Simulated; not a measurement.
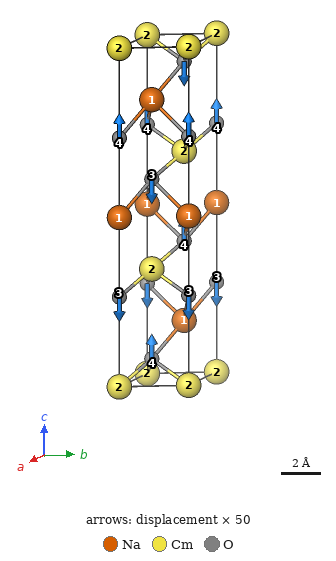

A relaxation of crystalline NaCmO₂ (built on the NaFeO2 type) (coarse preliminary run). The starting structure is drawn; blue arrows show the displacements (the part carried along by the change of the cell is left out), magnified 50 times.

The picture is a ball-and-stick view of the conventional cell (3 times the calculation's cell), seen slightly off an axis. Lengths and directions refer to the drawn axes.

Case: volume 16.643 Å^3/atom.

Computed with an electronic-structure code, DFT PBE+U, scalar-relativistic, plane waves, PAW.

The input:
```yaml
crystal:
  lattice:
    - [1.79726071, 1.0376489547, 5.9496282178]
    - [-1.79726071, 1.0376489547, 5.9496282178]
    - [0.0, -2.0752979095, 5.9496282178]
  atoms:
    - { symbol: Na, position: [0.5, 0.5, 0.5] }
    - { symbol: Cm, position: [0.0, 0.0, 0.0], spin: 7.14 }
    - { symbol: O, position: [0.26520602, 0.26520602, 0.26520602] }
    - { symbol: O, position: [0.73479398, 0.73479398, 0.73479398] }
basis:
  ecutwfc: 420
  ecutrho_ratio: 4
kpoints:
  mp_grid: { grid: [6, 6, 6] }
hamiltonian:
  xc: pbe
  hubbard:
    sites:
      - { species: Cm, l: f, u_eff: 4.0, starting_ns: start.occupation_matrices }
    ns_hold: { iters: 6 }
scf:
  occupations: { method: gaussian, width: 0.05 }
  lower_state_search: "off"
output:
  forces: true
  stress: true
  eigenvalues: true
  populations: true
magnetization:
  spin_polarized: true
relax:
  f_tol: 0.04
  max_steps: 40
  cell: { stress_tol: 0.4, fix: [volume] }
```

**Atoms of which element are displaced furthest, and by how much?**

Oxygen: up to 0.027 Å, against 0.000 Å for sodium.

**Describe the change and its energy.**

The largest moves relative to the cell, 0.027 Å, are those of O3 and O4. O4 goes along +c. Na and Cm stay in place. The drawn cell changes at constant volume: a = b 3.595 → 3.619 Å (+0.7 %), c 17.849 → 17.611 Å (−1.3 %). Near-neighbour distances that change, for instance: Na1–O3 2.720 → 2.699 Å, Cm2–O3 2.405 → 2.423 Å. The space group stays R-3m (No. 166). The energy falls by 11.6 meV per cell of the calculation in 2 accepted moves (3 points after the start). Largest force component: 0.27 eV/Å at the start, 0.013 eV/Å at the end. Pressure: −2.44 GPa at the start and −3.88 GPa at the end. At 1 point the geometry stayed and the basis and grid were re-selected for the new cell (energy shift of 0.4 meV per cell of the calculation at most each time). The run may lie on a higher electronic state than the lowest, so the end point isn't shown to be the ground-state structure.

The PBE+U fixed-volume relaxation behind this (4 atoms in its input) needed 1.7 min (wall time) on 2 threads (processor not recorded). The program was a development build.
